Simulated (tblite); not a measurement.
# C₄H₈N₂SSi: geometry relaxation (part 1 of 2)

The run: geometry relaxation of C₄H₈N₂SSi, SMILES CSc1cncn1[SiH3]. Method and program: GFN2-xTB geometry optimisation, gas phase (tblite 0.8.0).

It belongs to a series of runs on one base structure; here: H on C replaced by SCH3.

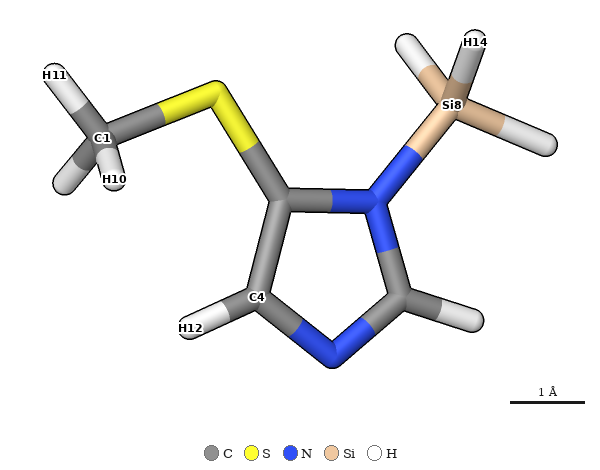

*The starting structure (stick view, seen at a tilt; atoms are numbered from 1 in the order of the input).*

Bond lengths as drawn: C–C 1.38 Å, C–H 1.09 to 1.10 Å, C–N 1.31 to 1.37 Å, C–S 1.75 to 1.80 Å, H–Si 1.48 Å and N–Si 1.76 Å.

Key numbers:

```csv
quantity,value
outcome,converged
total energy,−639.3665 eV
hardware,"1 CPU thread, shared host"
peak memory,0.18 GiB
```

Input:
```
{"job": {"kind": "relax", "xc": "GFN2-xTB", "basis": "xTB"}, "charge": 0, "multiplicity": 1}
C     -2.911900    -0.335800    -0.171500
S     -1.554200     0.605000     0.533200
C     -0.145300    -0.182600    -0.138900
C     -0.029100    -1.234400    -1.022700
N      1.289000    -1.515000    -1.274700
C      1.965700    -0.630500    -0.587600
N      1.142300     0.200500     0.115600
Si     1.764500     1.484800     1.148800
H     -2.909500    -0.258800    -1.260200
H     -2.870000    -1.386100     0.126800
H     -3.867200     0.076400     0.196400
H     -0.815900    -1.836100    -1.467300
H      3.048000    -0.559900    -0.557000
H      1.357800     1.270900     2.558200
H      3.243700     1.498500     1.102200
H      1.284500     2.812000     0.687300
```

The first line tells a small driver script what to run in tblite; the rest is the geometry in Å.

Launch command:
```bash
OMP_NUM_THREADS=1 python <driver script> task.json out
```

The program's output:
```
step      E/eV     max force
  0    -639.19624    1.528
  1    -639.27034    0.695
  2    -639.29257    0.309
  3    -639.30355    0.266
  4    -639.31084    0.225
  5    -639.31814    0.212
  6    -639.32609    0.254
  7    -639.33338    0.292
  8    -639.33851    0.201
  9    -639.34169    0.143
 10    -639.34425    0.130
 11    -639.34678    0.157
 12    -639.34927    0.169
 13    -639.35164    0.117
 14    -639.35362    0.126
 15    -639.35514    0.097
 16    -639.35640    0.099
 17    -639.35755    0.092
 18    -639.35859    0.097
 19    -639.35951    0.096
 20    -639.36038    0.085
 21    -639.36129    0.088
 22    -639.36215    0.091
 23    -639.36278    0.071
 24    -639.36318    0.051
 25    -639.36352    0.058
 26    -639.36391    0.074
 27    -639.36432    0.073
 28    -639.36469    0.045
 29    -639.36500    0.049
 30    -639.36525    0.034
 31    -639.36543    0.045
 32    -639.36554    0.036
 33    -639.36561    0.024
 34    -639.36569    0.025
 35    -639.36578    0.035
 36    -639.36586    0.036
 37    -639.36593    0.026
 38    -639.36600    0.022
 39    -639.36607    0.022
 40    -639.36611    0.019
 41    -639.36615    0.015
 42    -639.36619    0.020
 43    -639.36625    0.021
 44    -639.36632    0.023
 45    -639.36639    0.020
 46    -639.36644    0.014
 47    -639.36647    0.013
 48    -639.36649    0.009
```

Trajectory as extended XYZ (Å, eV, eV/Å), 30 of the 49 frames kept, from step=0 to step=48:
```
16
Properties=species:S:1:pos:R:3:forces:R:3 step=0 energy=-639.19624
C    -2.9119   -0.3358   -0.1715   -0.7620  -0.4110  -0.2910
S    -1.5542    0.6050    0.5332    0.2980   0.3800   0.3410
C    -0.1453   -0.1826   -0.1389    0.2240  -0.8250  -0.8610
C    -0.0291   -1.2344   -1.0227   -0.2050  -0.4000  -0.0730
N     1.2890   -1.5150   -1.2747   -0.2530   0.6230   0.3600
C     1.9657   -0.6305   -0.5876   -0.3760  -0.6540  -0.4420
N     1.1423    0.2005    0.1156    0.7750   1.0060   0.8500
Si    1.7645    1.4848    1.1488    0.0140   0.6550   0.4940
H    -2.9095   -0.2588   -1.2602    0.1040   0.0030   0.1130
H    -2.8700   -1.3861    0.1268    0.1580   0.1600  -0.0160
H    -3.8672    0.0764    0.1964    0.5990   0.0250  -0.0240
H    -0.8159   -1.8361   -1.4673    0.3720   0.2500   0.1560
H     3.0480   -0.5599   -0.5570   -0.5500  -0.0010   0.0030
H     1.3578    1.2709    2.5582   -0.0290  -0.1050  -0.4210
H     3.2437    1.4985    1.1022   -0.3700  -0.2370  -0.1810
H     1.2845    2.8120    0.6873    0.0000  -0.4690  -0.0090
16
Properties=species:S:1:pos:R:3:forces:R:3 step=2 energy=-639.29257
C    -2.9281   -0.3455   -0.1787    0.1820  -0.0020  -0.0240
S    -1.5446    0.6117    0.5398    0.1500  -0.1300  -0.0740
C    -0.1360   -0.1951   -0.1550    0.1450   0.2490   0.1110
C    -0.0338   -1.2445   -1.0236    0.1130   0.0500   0.1390
N     1.2808   -1.5061   -1.2716    0.0770   0.0550  -0.0120
C     1.9588   -0.6368   -0.5903   -0.2930   0.0470   0.0750
N     1.1578    0.2181    0.1312   -0.0210  -0.0440  -0.0030
Si    1.7660    1.5058    1.1649    0.0210   0.2050   0.1710
H    -2.9063   -0.2587   -1.2585    0.0620  -0.0010  -0.0850
H    -2.8650   -1.3832    0.1268    0.1110  -0.0670   0.0270
H    -3.8523    0.0788    0.1971    0.0760   0.1530   0.1050
H    -0.8076   -1.8313   -1.4647   -0.0720  -0.0910  -0.0880
H     3.0304   -0.5611   -0.5579   -0.1700  -0.0490  -0.0450
H     1.3561    1.2673    2.5466   -0.1110  -0.1090  -0.0540
H     3.2324    1.4907    1.0962   -0.1560  -0.1830  -0.1460
H     1.2837    2.7989    0.6863   -0.1120  -0.0820  -0.0940
16
Properties=species:S:1:pos:R:3:forces:R:3 step=3 energy=-639.30355
C    -2.9276   -0.3476   -0.1808    0.2560   0.0640   0.0360
S    -1.5391    0.6101    0.5395    0.0530  -0.1240  -0.0760
C    -0.1304   -0.1916   -0.1555   -0.0150   0.1680   0.1040
C    -0.0325   -1.2458   -1.0208   -0.0190   0.0810   0.1030
N     1.2803   -1.5040   -1.2721    0.0240  -0.0440  -0.0440
C     1.9517   -0.6358   -0.5882    0.0600   0.0810   0.0710
N     1.1602    0.2200    0.1338   -0.0660   0.0750   0.0770
Si    1.7670    1.5153    1.1725   -0.0440  -0.0730  -0.0420
H    -2.9043   -0.2587   -1.2600    0.0540  -0.0080  -0.0840
H    -2.8614   -1.3841    0.1274    0.0920  -0.0660   0.0150
H    -3.8474    0.0827    0.1996    0.0780   0.1250   0.0860
H    -0.8074   -1.8323   -1.4661   -0.0270  -0.0340  -0.0380
H     3.0225   -0.5625   -0.5591   -0.1020  -0.0370  -0.0370
H     1.3534    1.2641    2.5427   -0.1430  -0.1110   0.0850
H     3.2265    1.4850    1.0916   -0.0460  -0.1590  -0.1310
H     1.2810    2.7941    0.6841   -0.1550   0.0610  -0.1260
16
Properties=species:S:1:pos:R:3:forces:R:3 step=5 energy=-639.31814
C    -2.9158   -0.3475   -0.1819    0.0780   0.0120   0.0060
S    -1.5304    0.6039    0.5369   -0.0650   0.0810   0.0740
C    -0.1249   -0.1821   -0.1530   -0.1100  -0.0960  -0.0220
C    -0.0334   -1.2440   -1.0133   -0.0470   0.0610  -0.0120
N     1.2794   -1.5009   -1.2722   -0.0680   0.0680   0.1120
C     1.9453   -0.6316   -0.5831    0.0830  -0.0080  -0.0280
N     1.1608    0.2264    0.1409   -0.0400  -0.0030  -0.0180
Si    1.7646    1.5227    1.1792   -0.1320  -0.1320  -0.1000
H    -2.8985   -0.2594   -1.2651    0.0500  -0.0190   0.0410
H    -2.8519   -1.3873    0.1285    0.0600   0.0470  -0.0270
H    -3.8339    0.0933    0.2064    0.2020   0.0180   0.0040
H    -0.8065   -1.8333   -1.4682    0.0430   0.0770   0.0600
H     3.0098   -0.5658   -0.5624    0.1620   0.0140  -0.0010
H     1.3417    1.2539    2.5430   -0.1250  -0.0730   0.0960
H     3.2173    1.4689    1.0786    0.0400  -0.1150  -0.0970
H     1.2689    2.7917    0.6743   -0.1320   0.0690  -0.0880
16
Properties=species:S:1:pos:R:3:forces:R:3 step=7 energy=-639.33338
C    -2.8956   -0.3465   -0.1829   -0.0640  -0.0280  -0.0180
S    -1.5245    0.6031    0.5398   -0.0540   0.2310   0.1700
C    -0.1256   -0.1752   -0.1493   -0.0730  -0.1410  -0.0270
C    -0.0373   -1.2378   -1.0060    0.0030   0.0110  -0.0800
N     1.2746   -1.4936   -1.2650   -0.0420  -0.0300   0.0330
C     1.9426   -0.6262   -0.5781    0.0980  -0.0210  -0.0350
N     1.1575    0.2311    0.1457    0.0000  -0.0550  -0.0780
Si    1.7521    1.5238    1.1814   -0.0930   0.0160   0.0060
H    -2.8875   -0.2615   -1.2680    0.0650  -0.0020   0.0900
H    -2.8358   -1.3878    0.1278    0.0410   0.0830  -0.0290
H    -3.8033    0.1073    0.2150    0.1260  -0.0550  -0.0400
H    -0.8034   -1.8292   -1.4666   -0.0200   0.0650   0.0580
H     3.0072   -0.5685   -0.5663    0.1690   0.0510   0.0320
H     1.3186    1.2366    2.5488   -0.0420   0.0100  -0.0780
H     3.2078    1.4408    1.0557   -0.0770  -0.0440  -0.0320
H     1.2448    2.7924    0.6566   -0.0360  -0.0910   0.0280
16
Properties=species:S:1:pos:R:3:forces:R:3 step=8 energy=-639.33851
C    -2.8885   -0.3463   -0.1833   -0.0240   0.0080   0.0120
S    -1.5239    0.6080    0.5445    0.0010   0.1680   0.1110
C    -0.1282   -0.1754   -0.1478   -0.0160  -0.0310   0.0370
C    -0.0387   -1.2348   -1.0051    0.0030  -0.0410  -0.0880
N     1.2725   -1.4918   -1.2615    0.0330  -0.0590  -0.0220
C     1.9441   -0.6246   -0.5772    0.0450  -0.0310  -0.0310
N     1.1557    0.2311    0.1453    0.0220  -0.0450  -0.0620
Si    1.7452    1.5235    1.1815   -0.0460   0.0370   0.0240
H    -2.8819   -0.2623   -1.2671    0.0740   0.0160   0.0520
H    -2.8289   -1.3862    0.1269    0.0440   0.0450  -0.0060
H    -3.7895    0.1113    0.2173    0.0050  -0.0480  -0.0280
H    -0.8031   -1.8263   -1.4647   -0.0540   0.0320   0.0320
H     3.0110   -0.5683   -0.5670    0.0790   0.0510   0.0380
H     1.3089    1.2305    2.5497   -0.0190   0.0350  -0.1240
H     3.2029    1.4295    1.0465   -0.1360  -0.0140  -0.0050
H     1.2348    2.7911    0.6506   -0.0120  -0.1240   0.0600
16
Properties=species:S:1:pos:R:3:forces:R:3 step=10 energy=-639.34425
C    -2.8814   -0.3443   -0.1820    0.0680   0.0720   0.0600
S    -1.5230    0.6199    0.5535    0.0840  -0.0230  -0.0420
C    -0.1310   -0.1774   -0.1448    0.0650   0.0580   0.0370
C    -0.0391   -1.2327   -1.0075    0.0050  -0.0320  -0.0030
N     1.2724   -1.4933   -1.2597    0.0480  -0.0340  -0.0560
C     1.9479   -0.6252   -0.5783   -0.0220  -0.0260  -0.0130
N     1.1551    0.2293    0.1422    0.0340  -0.0130  -0.0060
Si    1.7362    1.5229    1.1812   -0.0060  -0.0340  -0.0240
H    -2.8724   -0.2619   -1.2640    0.0820   0.0440   0.0000
H    -2.8199   -1.3829    0.1261    0.0590   0.0000   0.0330
H    -3.7783    0.1125    0.2181   -0.1290  -0.0190  -0.0020
H    -0.8064   -1.8226   -1.4617   -0.0560  -0.0070  -0.0030
H     3.0183   -0.5653   -0.5655   -0.0660   0.0260   0.0260
H     1.2984    1.2267    2.5449   -0.0310   0.0320  -0.0670
H     3.1913    1.4186    1.0380   -0.1070   0.0130   0.0160
H     1.2244    2.7844    0.6481   -0.0300  -0.0550   0.0420
16
Properties=species:S:1:pos:R:3:forces:R:3 step=12 energy=-639.34927
C    -2.8718   -0.3380   -0.1769    0.0280   0.0470   0.0390
S    -1.5157    0.6300    0.5593    0.0950  -0.1040  -0.0930
C    -0.1284   -0.1780   -0.1420    0.0390   0.0210  -0.0380
C    -0.0384   -1.2322   -1.0089   -0.0260  -0.0370   0.0300
N     1.2739   -1.4967   -1.2619   -0.0190   0.0280  -0.0190
C     1.9499   -0.6278   -0.5803   -0.0340  -0.0270  -0.0170
N     1.1576    0.2268    0.1392    0.0120  -0.0230   0.0120
Si    1.7271    1.5205    1.1797   -0.0210  -0.0750  -0.0570
H    -2.8573   -0.2580   -1.2602    0.0700   0.0600   0.0310
H    -2.8069   -1.3786    0.1277    0.0620   0.0400   0.0460
H    -3.7762    0.1117    0.2183   -0.0720  -0.0250  -0.0150
H    -0.8132   -1.8193   -1.4589    0.0210   0.0140   0.0100
H     3.0200   -0.5606   -0.5622   -0.0720  -0.0100  -0.0010
H     1.2862    1.2256    2.5354   -0.0630   0.0050   0.0560
H     3.1733    1.4096    1.0314    0.0500   0.0270   0.0210
H     1.2123    2.7740    0.6489   -0.0690   0.0600  -0.0060
16
Properties=species:S:1:pos:R:3:forces:R:3 step=13 energy=-639.35164
C    -2.8660   -0.3337   -0.1734   -0.0170   0.0090   0.0090
S    -1.5091    0.6325    0.5601    0.0580  -0.0650  -0.0530
C    -0.1258   -0.1776   -0.1417   -0.0020  -0.0350  -0.0790
C    -0.0386   -1.2327   -1.0086   -0.0170  -0.0240   0.0280
N     1.2740   -1.4977   -1.2636   -0.0510   0.0230  -0.0090
C     1.9499   -0.6296   -0.5815   -0.0190  -0.0240  -0.0220
N     1.1593    0.2250    0.1380   -0.0070  -0.0320   0.0060
Si    1.7218    1.5180    1.1779   -0.0270  -0.0350  -0.0290
H    -2.8474   -0.2545   -1.2574    0.0550   0.0600   0.0500
H    -2.7982   -1.3754    0.1298    0.0540   0.0610   0.0450
H    -3.7764    0.1109    0.2182   -0.0050  -0.0300  -0.0240
H    -0.8162   -1.8174   -1.4573    0.0360   0.0110   0.0090
H     3.0186   -0.5585   -0.5606   -0.0290  -0.0270  -0.0180
H     1.2779    1.2249    2.5317   -0.0670  -0.0040   0.0810
H     3.1648    1.4050    1.0280    0.1090   0.0350   0.0250
H     1.2040    2.7698    0.6490   -0.0720   0.0780  -0.0170
16
Properties=species:S:1:pos:R:3:forces:R:3 step=15 energy=-639.35514
C    -2.8583   -0.3272   -0.1681   -0.0250  -0.0240  -0.0200
S    -1.4975    0.6340    0.5594   -0.0310   0.0450   0.0480
C    -0.1227   -0.1787   -0.1446   -0.0450  -0.0440  -0.0420
C    -0.0393   -1.2350   -1.0074   -0.0080  -0.0360  -0.0360
N     1.2720   -1.4992   -1.2672   -0.0200  -0.0270  -0.0140
C     1.9491   -0.6333   -0.5844    0.0020  -0.0160  -0.0220
N     1.1609    0.2202    0.1362   -0.0190  -0.0180  -0.0060
Si    1.7131    1.5137    1.1748    0.0060   0.0620   0.0460
H    -2.8303   -0.2460   -1.2511    0.0190   0.0410   0.0210
H    -2.7829   -1.3678    0.1353    0.0310   0.0330   0.0370
H    -3.7768    0.1083    0.2168    0.0570  -0.0090  -0.0140
H    -0.8194   -1.8146   -1.4550    0.0090  -0.0280  -0.0190
H     3.0158   -0.5573   -0.5595    0.0330  -0.0530  -0.0420
H     1.2626    1.2238    2.5300   -0.0420  -0.0010   0.0310
H     3.1580    1.4008    1.0249    0.0740   0.0490   0.0380
H     1.1882    2.7673    0.6485   -0.0420   0.0240  -0.0050
16
Properties=species:S:1:pos:R:3:forces:R:3 step=17 energy=-639.35755
C    -2.8542   -0.3236   -0.1651    0.0410   0.0060   0.0000
S    -1.4920    0.6371    0.5613   -0.0380   0.0460   0.0510
C    -0.1236   -0.1817   -0.1489   -0.0090   0.0060   0.0300
C    -0.0404   -1.2390   -1.0092   -0.0020   0.0030  -0.0330
N     1.2701   -1.5024   -1.2709    0.0200  -0.0330  -0.0070
C     1.9486   -0.6372   -0.5881   -0.0010   0.0030   0.0030
N     1.1607    0.2157    0.1344    0.0020   0.0170  -0.0040
Si    1.7084    1.5137    1.1748    0.0270   0.0400   0.0340
H    -2.8180   -0.2373   -1.2459   -0.0040   0.0080  -0.0330
H    -2.7710   -1.3609    0.1419    0.0130  -0.0240   0.0180
H    -3.7756    0.1055    0.2148    0.0230   0.0280   0.0160
H    -0.8213   -1.8155   -1.4553   -0.0280  -0.0700  -0.0520
H     3.0159   -0.5604   -0.5619    0.0080  -0.0610  -0.0510
H     1.2501    1.2239    2.5313   -0.0110   0.0070  -0.0330
H     3.1590    1.4031    1.0270   -0.0320   0.0580   0.0480
H     1.1755    2.7679    0.6485   -0.0090  -0.0330   0.0120
16
Properties=species:S:1:pos:R:3:forces:R:3 step=18 energy=-639.35859
C    -2.8515   -0.3220   -0.1639    0.0540   0.0190   0.0110
S    -1.4906    0.6398    0.5636   -0.0090   0.0140   0.0230
C    -0.1244   -0.1832   -0.1503    0.0130   0.0240   0.0480
C    -0.0411   -1.2410   -1.0111   -0.0110   0.0240  -0.0130
N     1.2696   -1.5045   -1.2727    0.0120  -0.0100   0.0090
C     1.9484   -0.6390   -0.5899   -0.0050   0.0070   0.0120
N     1.1606    0.2142    0.1336    0.0110   0.0240  -0.0050
Si    1.7069    1.5149    1.1757    0.0140  -0.0040   0.0010
H    -2.8123   -0.2330   -1.2442   -0.0090  -0.0100  -0.0360
H    -2.7652   -1.3582    0.1455    0.0060  -0.0310   0.0020
H    -3.7740    0.1050    0.2142    0.0070   0.0350   0.0240
H    -0.8227   -1.8177   -1.4567   -0.0150  -0.0610  -0.0470
H     3.0164   -0.5636   -0.5644   -0.0110  -0.0580  -0.0470
H     1.2440    1.2240    2.5312    0.0000   0.0090  -0.0440
H     3.1590    1.4058    1.0292   -0.0590   0.0590   0.0500
H     1.1692    2.7675    0.6488    0.0020  -0.0430   0.0150
16
Properties=species:S:1:pos:R:3:forces:R:3 step=20 energy=-639.36038
C    -2.8444   -0.3185   -0.1616    0.0180   0.0150   0.0100
S    -1.4876    0.6449    0.5688    0.0490  -0.0340  -0.0240
C    -0.1249   -0.1848   -0.1506    0.0220   0.0160   0.0220
C    -0.0435   -1.2428   -1.0145   -0.0240   0.0380   0.0290
N     1.2682   -1.5077   -1.2745   -0.0370   0.0310   0.0250
C     1.9476   -0.6417   -0.5921   -0.0060  -0.0040   0.0050
N     1.1614    0.2129    0.1319    0.0140   0.0060  -0.0100
Si    1.7042    1.5165    1.1773   -0.0350  -0.0610  -0.0470
H    -2.8031   -0.2266   -1.2427   -0.0100  -0.0330   0.0060
H    -2.7546   -1.3546    0.1511   -0.0060   0.0030  -0.0320
H    -3.7693    0.1063    0.2147    0.0170   0.0240   0.0180
H    -0.8247   -1.8239   -1.4611    0.0430   0.0030   0.0000
H     3.0162   -0.5723   -0.5715   -0.0170  -0.0340  -0.0270
H     1.2330    1.2242    2.5287    0.0040   0.0030  -0.0250
H     3.1556    1.4131    1.0353   -0.0370   0.0530   0.0450
H     1.1582    2.7642    0.6495    0.0050  -0.0250   0.0060
16
Properties=species:S:1:pos:R:3:forces:R:3 step=22 energy=-639.36215
C    -2.8359   -0.3143   -0.1587   -0.0300  -0.0060  -0.0030
S    -1.4812    0.6481    0.5727    0.0390  -0.0160  -0.0170
C    -0.1239   -0.1850   -0.1492    0.0020  -0.0030  -0.0250
C    -0.0474   -1.2418   -1.0158   -0.0050   0.0030   0.0340
N     1.2640   -1.5091   -1.2747   -0.0420   0.0110  -0.0050
C     1.9463   -0.6447   -0.5939    0.0040  -0.0270  -0.0230
N     1.1631    0.2120    0.1294    0.0090  -0.0280  -0.0110
Si    1.6989    1.5145    1.1761   -0.0480  -0.0260  -0.0240
H    -2.7948   -0.2230   -1.2409   -0.0080  -0.0330   0.0360
H    -2.7445   -1.3511    0.1541   -0.0170   0.0270  -0.0410
H    -3.7625    0.1098    0.2168    0.0360   0.0090   0.0090
H    -0.8235   -1.8299   -1.4657    0.0500   0.0620   0.0430
H     3.0150   -0.5839   -0.5808    0.0060  -0.0010   0.0010
H     1.2222    1.2243    2.5240   -0.0060  -0.0140   0.0110
H     3.1491    1.4243    1.0448    0.0140   0.0350   0.0280
H     1.1476    2.7587    0.6504   -0.0050   0.0080  -0.0140
16
Properties=species:S:1:pos:R:3:forces:R:3 step=23 energy=-639.36278
C    -2.8332   -0.3126   -0.1576   -0.0250  -0.0070  -0.0040
S    -1.4779    0.6487    0.5736    0.0100   0.0040  -0.0020
C    -0.1234   -0.1848   -0.1489    0.0010  -0.0020  -0.0280
C    -0.0489   -1.2412   -1.0153    0.0120  -0.0150   0.0210
N     1.2616   -1.5095   -1.2749   -0.0150  -0.0140  -0.0250
C     1.9460   -0.6464   -0.5951    0.0080  -0.0280  -0.0290
N     1.1639    0.2109    0.1281    0.0120  -0.0300  -0.0070
Si    1.6958    1.5127    1.1748   -0.0260   0.0070   0.0030
H    -2.7920   -0.2225   -1.2395   -0.0080  -0.0240   0.0230
H    -2.7413   -1.3492    0.1542   -0.0190   0.0140  -0.0300
H    -3.7596    0.1113    0.2178    0.0290   0.0110   0.0120
H    -0.8220   -1.8308   -1.4664    0.0150   0.0570   0.0400
H     3.0146   -0.5884   -0.5843    0.0120   0.0070   0.0080
H     1.2182    1.2241    2.5223   -0.0100  -0.0200   0.0170
H     3.1468    1.4298    1.0494    0.0150   0.0260   0.0210
H     1.1436    2.7568    0.6506   -0.0100   0.0130  -0.0220
```

Timing: the GFN2-xTB geometry optimisation behind this (16 atoms in its input) took 0.38 s of wall time on one thread of Arm Neoverse V1. The machine was shared, so the time is rough.
